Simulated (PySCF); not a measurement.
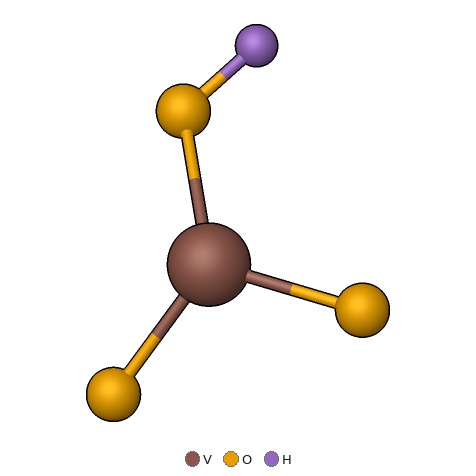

The species is neutral and a spin singlet. Harmonic vibrations computed with RKS-based B3LYP, V def2-SVP, O def2-SVP, H def2-SVP; non-relativistic; density fitting (PySCF 2.14.0) at a stationary point of the same level.

### Is this a minimum or a saddle point?

A minimum: no imaginary frequency, and the lowest mode lies at 155 cm⁻¹.

### How many vibrational modes are there, and where do they lie?

9 modes: 155, 255, 374, 480, 605, 776, 1107, 1116, 3838 cm⁻¹.

The search tried a few shapes and spins; others may lie lower.

Cost: the PySCF run behind this (5 atoms in its input) needed 1.9 min on 2 threads of Arm Neoverse N1. The host was shared with other jobs.
